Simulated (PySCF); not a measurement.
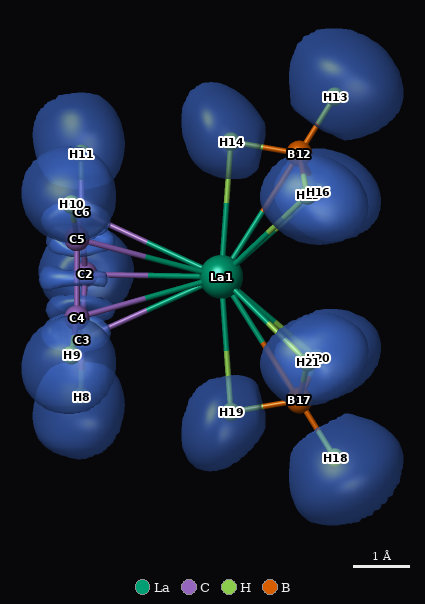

C5H13B2La (La(Cp)(BH4)2). Isosurface of the electron localisation function at 0.85 (blue), seen across its widest extent. Core shells and regions of very low density are left out.

Core potentials replace the inner electrons of La.

Theory: RKS PBE0, La def2-SVP with ECP46, C def2-SVP, H def2-SVP, B def2-SVP; non-relativistic Hamiltonian with scalar-relativistic core potentials where named; density fitting (PySCF).

The calculation's input:

```
mol = gto.M(atom='''
La     0.00000     0.00982    -0.66466
C      0.00000     1.20268     1.87386
C     -1.14813     0.37033     1.87834
C     -0.71028    -0.97387     1.86505
C      0.71028    -0.97387     1.86505
C      1.14813     0.37033     1.87834
H      0.00000     2.29349     1.92604
H     -2.18560     0.70515     1.90977
H     -1.35399    -1.85490     1.89748
H      1.35399    -1.85490     1.89748
H      2.18560     0.70515     1.90977
B      2.21868     0.00032    -2.06975
H      3.24329    -0.00581    -2.71076
H      2.43075     0.02066    -0.83752
H      1.49937    -1.00633    -2.29421
H      1.49007     0.99148    -2.32776
B     -2.21868     0.00032    -2.06975
H     -3.24329    -0.00581    -2.71076
H     -2.43075     0.02066    -0.83752
H     -1.49007     0.99148    -2.32776
H     -1.49937    -1.00633    -2.29421''',
    basis={'La': 'def2-SVP', 'C': 'def2-SVP', 'H': 'def2-SVP', 'B': 'def2-SVP'},
    ecp={'La': 'def2-SVP'},
    charge=0, spin=0)
mf = dft.RKS(mol, xc='PBE0')
mf.grids.atom_grid = (75, 302)  # f atoms: at least (60, 302), unpruned
mf = mf.density_fit()  # La def2-universal-JKFIT, C def2-universal-JKFIT, H def2-universal-JKFIT, B def2-universal-JKFIT
mf.conv_tol = 1e-09; mf.max_cycle = 55
mf.kernel(dm0)
```

Launched as:

```sh
OMP_NUM_THREADS=4 python run.py
```

Question: What do the ELF domains correspond to?

Answer: At this value the surface marks out five regions between bonded C–C atoms (shared pairs) and 13 regions around hydrogen nuclei. Along the contacts the grid gives the following. C–C (1.41 Å): the ELF peaks at about 0.90 between the atoms (a covalent bond). La–B (2.63 Å): the ELF is about 0.15 at the midpoint.

Cost: the PySCF run behind this (21 atoms in its input) needed 36 s (wall time) on 4 threads of Arm Neoverse V1. The host was shared, so the time is rough.
